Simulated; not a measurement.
# Calculations on CH₆BClS

## 1. Relaxation

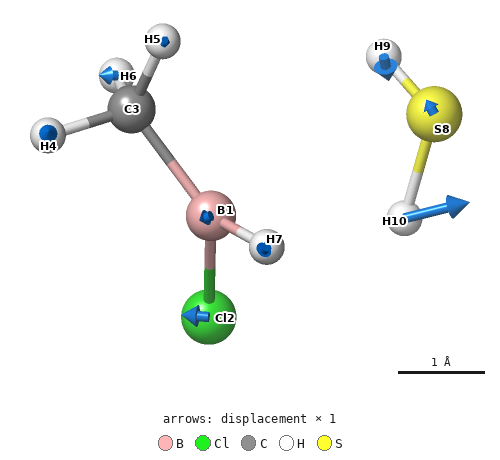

This is a relaxation of CH$_{6}$BClS. The starting structure is drawn; blue arrows show the displacements, at their true length. The two geometries are superimposed by the best rigid fit.

Style: ball-and-stick. Shown at a tilt.

The run was meant to prepare an end point of a later path (reaction) calculation, from a guessed geometry; whether the relaxed structure still is that end point isn't judged here.

The calculation used RKS BHLYP/6-31G* in the program.

The input:
```yaml
crystal:
  periodic: [false, false, false]
  atoms:
    - { symbol: B, position_ang: [0.070476, -0.208935, 0.013879] }
    - { symbol: Cl, position_ang: [0.016531, -0.812895, 1.740758] }
    - { symbol: C, position_ang: [1.425394, -0.136624, -0.739632] }
    - { symbol: H, position_ang: [1.622375, -1.12344, -1.170984] }
    - { symbol: H, position_ang: [1.399451, 0.569363, -1.564612] }
    - { symbol: H, position_ang: [2.267472, 0.093267, -0.09374] }
    - { symbol: H, position_ang: [-0.997945, -0.042333, -0.465308] }
    - { symbol: S, position_ang: [-0.15825, 2.675985, 1.099784] }
    - { symbol: H, position_ang: [1.106551, 2.758801, 1.518796] }
    - { symbol: H, position_ang: [-0.467755, 1.703511, 2.013458] }
basis:
  gaussian: { orbitals: "6-31G*" }
hamiltonian:
  xc: { name: BHLYP }
relax:
  f_tol: 0.03
  max_steps: 50
output:
  orbitals: {}
```

Command:
```bash
dft run input.yaml --threads 1 --pin off --max-ram 2048MiB --backend cpu --events-out ev --progress --plain --runs-dir out
```

**Which element moves most?**

Hydrogen: up to 0.82 Å, against 0.33 Å for chlorine.

**What happened in the run?**

The largest move after the best rigid fit is that of H10, 0.82 Å. By element the largest moves are H 0.82 Å, Cl 0.33 Å, S 0.20 Å, B 0.17 Å, C 0.08 Å. Some distances before and after: B1–Cl2 1.830 → 1.774 Å, S8–H10 1.370 → 1.336 Å. Bond angles that change, for instance: C3–B1–H7 125.8° → 123.6°. The energy falls by 11.3 kJ/mol in 15 accepted moves (18 points after the start). The largest force component goes from 0.83 to 0.029 eV/Å. The line search rejected the trial steps at points 2, 7, 17 of the run, counted from 0. The forces were under the threshold at step 8 (counted from 0), but the run went on from there.

Limits of the set-up: the start holds two separate molecules, 2.6 Å apart at their closest, whose relative position is a soft coordinate and is computed without a dispersion correction.

## 2. Relaxation

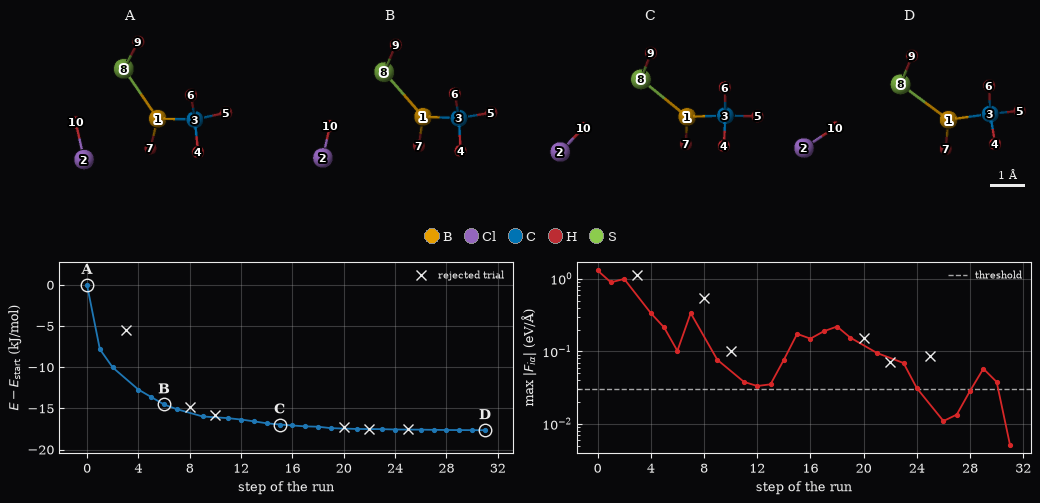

Frames of a relaxation of CH$_{6}$BClS, marked on the history of the run. The picture is a ball-and-stick view, seen at a tilt.

The run was meant to prepare an end point of a later path (reaction) calculation, from a guessed geometry; whether the relaxed structure still is that end point isn't judged here.

Method: RKS BHLYP/6-31G*. Set-up: no spin polarisation; force threshold 0.03 eV/Å; at most 50 steps.

Question: What happens along the run?

Answer: The energy falls by 17.6 kJ/mol in 25 accepted moves (31 points after the start). Largest force component: 1.3 eV/Å at the start, 0.0052 eV/Å at the end. The line search rejected the trial steps at points 3, 8, 10, 20, 22, 25 of the run, counted from 0. The forces were under the threshold at step 26 (counted from 0), but the run went on from there. The largest move after the best rigid fit is that of Cl2, 1.84 Å. By element the largest moves are Cl 1.84 Å, H 0.67 Å, S 0.64 Å, C 0.52 Å, B 0.33 Å. Some distances before and after: B1–S8 1.860 → 1.798 Å, Cl2–H10 1.328 → 1.283 Å, C3–H4 1.087 → 1.091 Å. Bond angles that change, for instance: B1–C3–H4 111.6° → 109.3°, B1–C3–H5 107.3° → 109.5°. Among other motions, torsion angles change about B1–C3 by about 25°. From step 0 to 6: Cl2 moves most (0.68 Å), energy −14.5 kJ/mol. From step 6 to 15: Cl2 moves most (0.69 Å), energy −2.43 kJ/mol. From step 15 to 31: Cl2 moves most (0.53 Å), energy −0.69 kJ/mol.

Limits of the set-up: the start holds two separate molecules, 2.6 Å apart at their closest, whose relative position is a soft coordinate and is computed without a dispersion correction.

## 3. Path

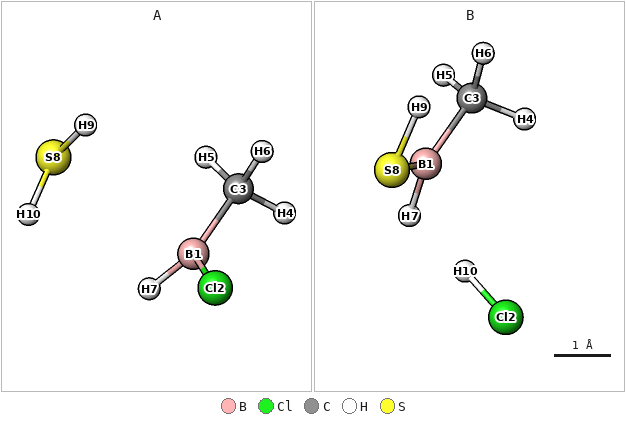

The two relaxed end points of a path for CH6BClS, made up at the start of CH4BCl and H₂S. Style: ball-and-stick. Shown at a tilt.

Theory: RKS BHLYP/6-31G* in the program.

Settings: 9 movable images; climbing image; force threshold 0.03 eV/Å; iteration limit 41.

Start:
```xyz
10

B     0.1548   -0.3348    0.0740
Cl    0.2518   -1.0448    1.6964
C     1.4329   -0.1900   -0.8016
H     1.5271   -1.1047   -1.3945
H     1.3497    0.6312   -1.5085
H     2.3502   -0.0863   -0.2288
H    -0.9399   -0.1329   -0.3261
S     0.0246    2.7132    1.0190
H     1.0309    2.6409    1.8945
H    -0.8977    2.3849    1.9280
```

End:
```xyz
10

B     0.2439    0.6272   -0.5256
Cl   -1.1447    0.0645    3.9681
C     1.5979    0.1041   -1.0945
H     1.6448   -0.9791   -0.9730
H     1.6324    0.2788   -2.1706
H     2.4889    0.5366   -0.6482
H    -0.7978    0.2390   -0.9392
S     0.0716    1.8485    0.7821
H     1.3588    2.0804    1.0626
H    -0.8114    0.6765    2.8907
```

Question: Predict the minimum-energy path and its barrier.

Answer: The energy climbs by 27.8 kcal/mol to image 4 and then falls by 24.6 kcal/mol, so the end point sits at +3.2 kcal/mol. Breaking: B1–Cl2 (1.77 → 2.24 at the top → 4.74 Å), S8–H10 (1.34 → 1.62 at the top → 2.57 Å). Forming: B1–S8 (3.19 → 1.96 at the top → 1.80 Å), Cl2–H10 (3.62 → 1.57 at the top → 1.28 Å). The band converged in 20 iterations. The largest component of the band force went from 7.7 to 0.022 eV/Å. The climbing image converged on the top of the path. Its vibrational analysis gives one imaginary mode (1175i cm⁻¹), as a transition state must have.

Energies of the converged images:

```csv
image,path (Å),E (kcal/mol)
0,0.00,0.0
1,0.70,0.1
2,1.40,1.2
3,2.11,7.2
4,2.81,27.8
5,3.43,11.1
6,4.06,5.0
7,4.69,3.9
8,5.32,3.5
9,5.94,3.3
10,6.57,3.2
```

The geometry at the top of the path:

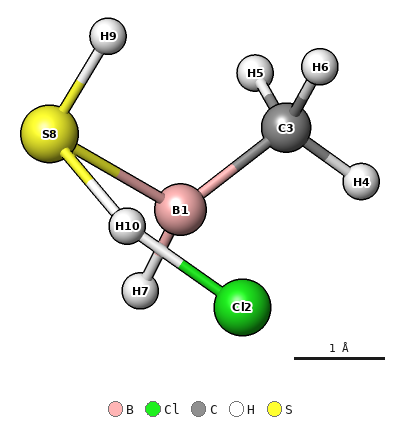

Limits of the set-up: the start holds two separate molecules, 3.2 Å apart at their closest, whose relative position is a soft coordinate and is computed without a dispersion correction.

Wall-clock times: BHLYP/6-31G* relaxation (2 runs, 10 atoms), 68 s to 1.8 min each; BHLYP/6-31G* vibrational analysis, 2.3 min; BHLYP/6-31G* path search (10 atoms), 10 min. They ran on one thread of Arm Neoverse V2. The times give a sense of scale, and aren't a controlled comparison. The hosts were shared, and the program was a development build.
